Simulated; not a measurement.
Two G0W0 runs on ZrSeS (1T monolayer (Janus)).

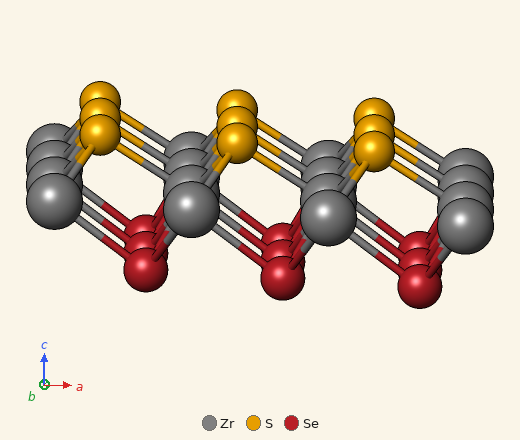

The structure (zirconium grey, sulfur orange, selenium red). 3×3×1 cells are drawn. Some periodic images of atoms are drawn too.

The cell holds 3 atoms: 1 Zr, 1 S and 1 Se. Cell: a = 3.748 Å, b = 3.748 Å, c = 29.200 Å, α = 90.0°, β = 90.0°, γ = 120.0°. Vacuum lies along c.

```xyz
3
Lattice="3.7478 0.0000 0.0000 -1.8739 3.2457 0.0000 0.0000 0.0000 29.2000" Properties=species:S:1:pos:R:3
Zr    0.0000    0.0000   14.7247
S     0.0000    2.1638   16.1091
Se    1.8739    1.0819   13.0909
```

The structure was relaxed with PBE. The runs that relaxed it are not among those shown.

The first (start PBE, 6×6×1 mesh, 320 empty bands, screening to 54 eV, PAW set soft_1 files; 4 threads of Arm Neoverse V1, shared host) gave, on its mesh: starting gap 0.75 eV, G0W0 gap 1.63 eV, mean of 1 + 4πα/V (set by the cell height) 3.33, 2.3 min.

The second gave: starting gap 0.75 eV, G0W0 gap 1.68 eV, mean of 1 + 4πα/V (set by the cell height) 3.33, 2 min.

What was changed in the input? Choose among start, files, mesh, bands and cutoff, frequency model or another key.

Changed: frequency model from contour deformation to plasmon pole. The starting gap stayed, which rules out the functional and points to the GW step. Other changes could give like numbers; this is the one that was made.

Limits: not at the basis limit; coarse mesh for a sheet; no spin-orbit coupling.

[Paths, hosts, dates, memory and timing lines, banners, echoed tables and standing remarks are left out of the program output.]

[Logs are printed without paths, hosts, clocks, repeated set-up lines and the standing remarks that a program may print on its own settings, such as how far it seeks lower states.]

[Runs of the session that timed out or met a known fault of the program may be left out.]

[Cells called generated may have been cut or substituted from an entry of the Crystallography Open Database or the Materials Project.]

[Hosts, paths, dates, database ids (printed as entryN), source tags and the programs' standing remarks are cut or masked in the printed files.]
